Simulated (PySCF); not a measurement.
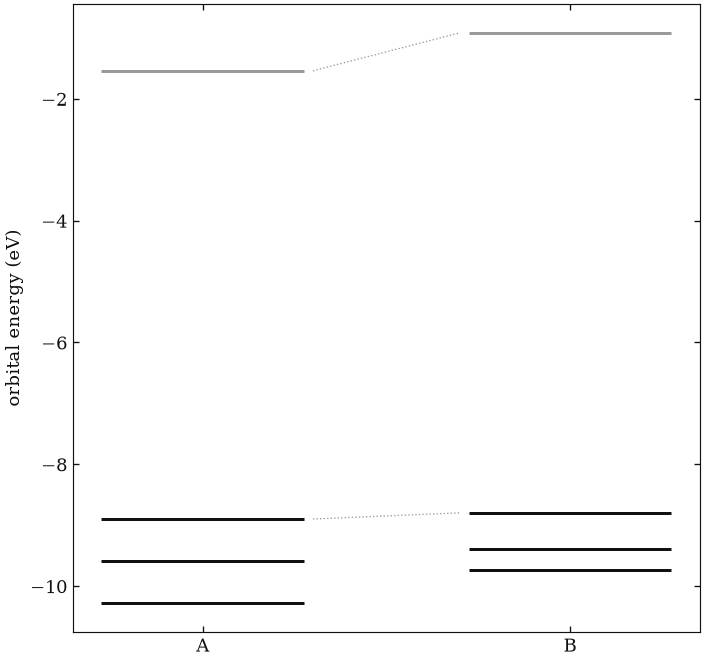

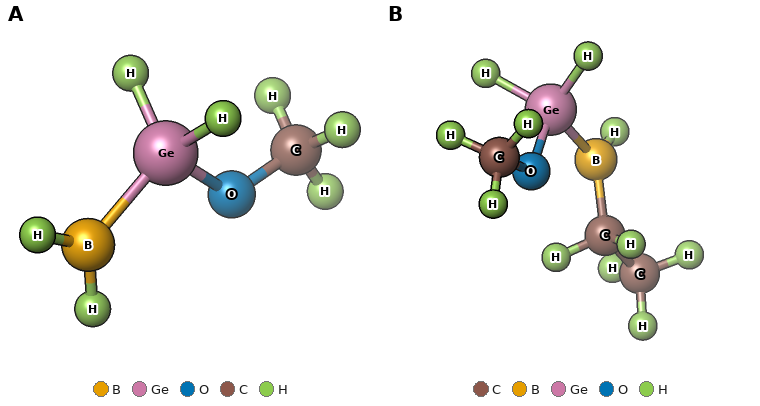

Related molecules: A is CH₇BGeO, SMILES [BH2][GeH2][O]C, singlet; B is C₃H₁₁BGeO, SMILES CC[BH][GeH2][O]C, singlet. Frontier orbital energies, CAM-B3LYP/def2-SVPD, PySCF 2.14.0, at a GFN2-xTB geometry (no frequency check); drawn are at most three filled levels and, in grey, the LUMO with any level within 0.03 eV of it; dotted lines join the HOMOs and the LUMOs.

**What does the change do to the frontier levels?**

From A to B the HOMO rises by 0.10 eV and the LUMO rises by 0.62 eV, so the separation goes from 7.36 to 7.88 eV.

Caveats, for all or some of the runs: one conformer of a flexible molecule; the tight-binding geometry is rougher than a DFT one and adds to the error.

Of two timed runs behind this (TDDFT CAM-B3LYP/def2-SVPD; inputs of 11 to 17 atoms), the shorter needed 33 s of wall time and the longer 98 s, on one thread of Arm Neoverse N1. The hosts were shared with other jobs, which can slow a run.
